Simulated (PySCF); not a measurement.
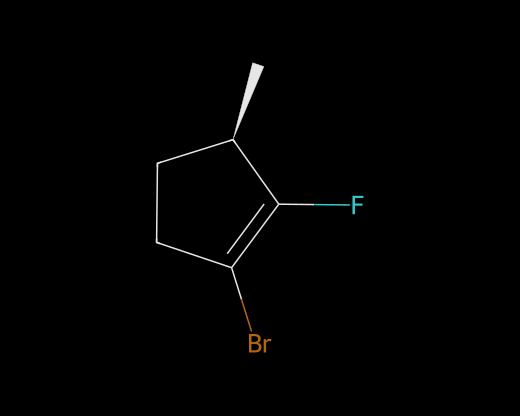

2D structure.

Write the SMILES.

Answer. C[C@@H]1CCC(Br)=C1F

What is the molecular formula?

Answer. C6H8BrF.

An optimisation with GFN2-xTB gave a structure of which point group?

Answer. C1.

The parts below concern this one geometry. Atoms keep their numbers from picture to picture. Computed geometry: GFN2-xTB optimisation. No frequency run is at hand to confirm it as a minimum.

**Electronic properties**

No frequency run is at hand to confirm it as a minimum. Level of theory: B3LYP/pcJ-1 (pcSseg-1 on Br), gas phase (PySCF 2.14.0).

Predict the main results.

- dipole moment: 2.67 D
- HOMO energy (Kohn–Sham orbital): −6.58 eV
- LUMO energy (Kohn–Sham orbital): 0.11 eV
- HOMO–LUMO gap: 6.68 eV

**Quadrupole coupling**

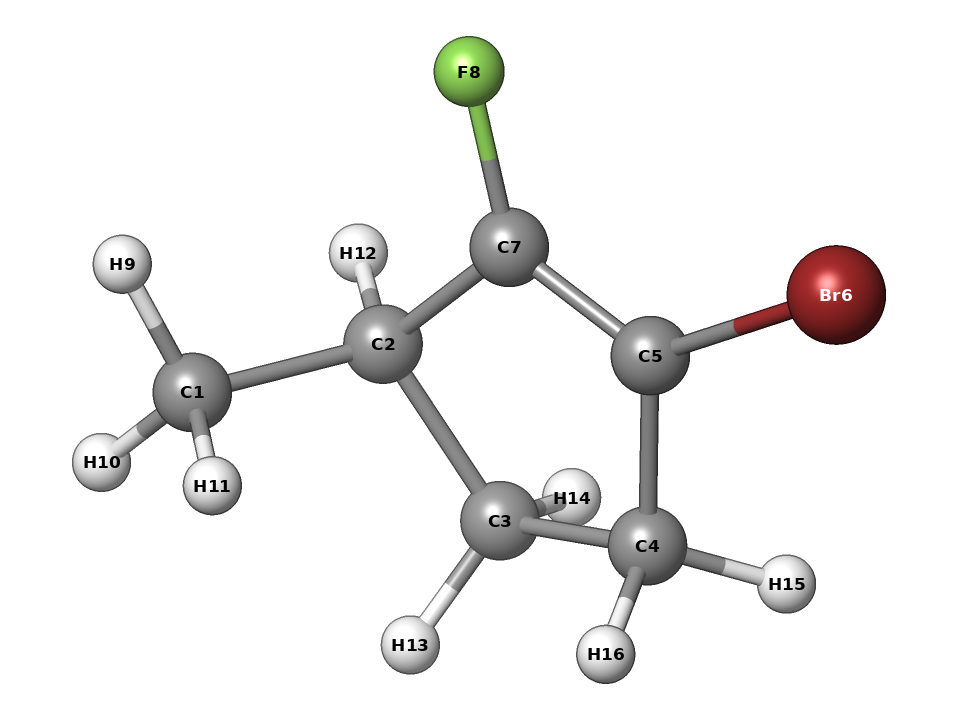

No frequency run is at hand to confirm it as a minimum. Electric field gradients from the ground-state density, B3LYP/pcJ-1 (pcSseg-1 on Br) (PySCF 2.14.0), non-relativistic apart from any core potentials.

Give the largest field-gradient component, the quadrupole coupling constant and the asymmetry for 79Br at Br6 (Q = 313 mb), 2H at H9 (Q = 2.86 mb), 2H at H10 (Q = 2.86 mb), 2H at H11 (Q = 2.86 mb), 2H at H12 (Q = 2.86 mb).

```csv
atom,V_zz (a.u.),e²qQ/h (MHz),η
Br6,8.090,594.9,0.07
H9,0.302,0.203,0.03
H10,0.304,0.205,0.03
H11,0.302,0.203,0.03
H12,0.286,0.192,0.00
```

**Spin–spin coupling**

No frequency run is at hand to confirm it as a minimum. Method: B3LYP/pcJ-1 (pcSseg-1 on Br) indirect spin-spin coupling, non-relativistic, gas phase (PySCF 2.14.0). Isotopes: 13C, 19F, 1H.

Give the spin–spin coupling constants of these pairs, with the number of bonds between them: C7/F8, C2/F8, C5/F8, C1/F8, C3/F8, C4/F8, F8/H12.

| pair | bonds apart | J (Hz) |
| --- | --- | --- |
| C7, F8 | 1 | −350.6 |
| C2, F8 | 2 | 17.0 |
| C5, F8 | 2 | 13.5 |
| C1, F8 | 3 | −4.2 |
| C3, F8 | 3 | 5.6 |
| C4, F8 | 3 | 1.1 |
| F8, H12 | 3 | −1.1 |

Density functionals are unreliable for couplings to fluorine, so those rows may be far off.

The geometry is semi-empirical. Around Br such bond lengths and angles can be off by a tenth of an ångström or more and by several degrees, and values that hang on the shape move with them.

The PySCF run behind this (16 atoms in its input) took 3.5 min of wall time on one thread (processor not recorded).
